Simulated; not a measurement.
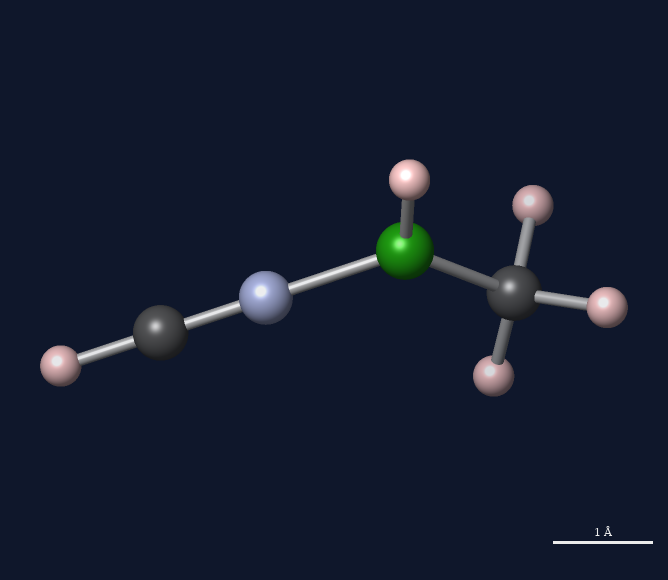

The picture comes from a calculation with the program.

Ball-and-stick drawing of a structure. Colours: carbon dark grey, nitrogen light blue, boron green, hydrogen pink.

The species has charge +1 and is a spin singlet.

Identify the structure.

Formula C₂H₅BN⁺. This geometry has C1 symmetry. Coordination: 1 C linear; 1 N linear; 1 B trigonal planar; 1 C tetrahedral.

Time and hardware: a run of the PBE0-D4/def2-TZVP calculation behind this (9 atoms in its input) needed 46 s on 2 threads of Intel Xeon Platinum 8175M. The host was shared, so the time is rough. The program was a development build.
